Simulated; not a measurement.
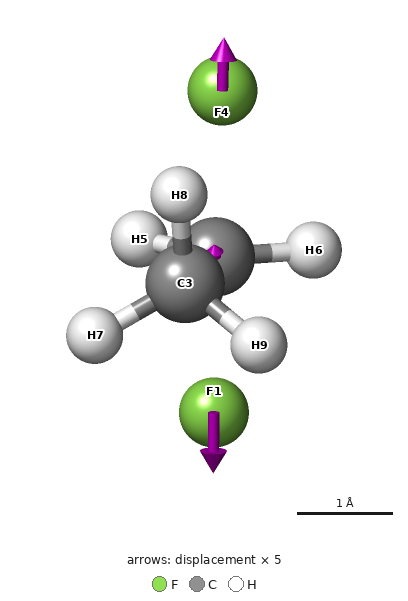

A saddle-point search of C2H5F2 (charge −1) (coarse preliminary run). The starting structure is drawn; purple arrows show the displacements, 5 times their true length. The two geometries are superimposed by the best rigid fit.

Style: ball-and-stick. Shown from a free direction.

The reaction that was planned forms C2–F4 and breaks F1–C2 (atoms numbered from 1 in input order).

Method: RKS PBE0-D4/def2-SVPD.

**Which element moves most?**

Fluorine: up to 0.13 Å, against 0.03 Å for carbon.

**What happened in the run?**

The atom that moves furthest after the best rigid fit is an F atom (0.13 Å). By element the largest moves are F 0.13 Å, C 0.03 Å, H 0.01 Å. Some distances before and after: C–F 1.695 → 1.858 Å, C–F 1.762 → 1.848 Å, C–C 1.511 → 1.498 Å. The search converged after 6 steps with a largest force component of 0.00035 eV/Å and a curvature of −11.71 eV/Å² along the mode that it followed. The run took about 80 core-seconds on a shared host.
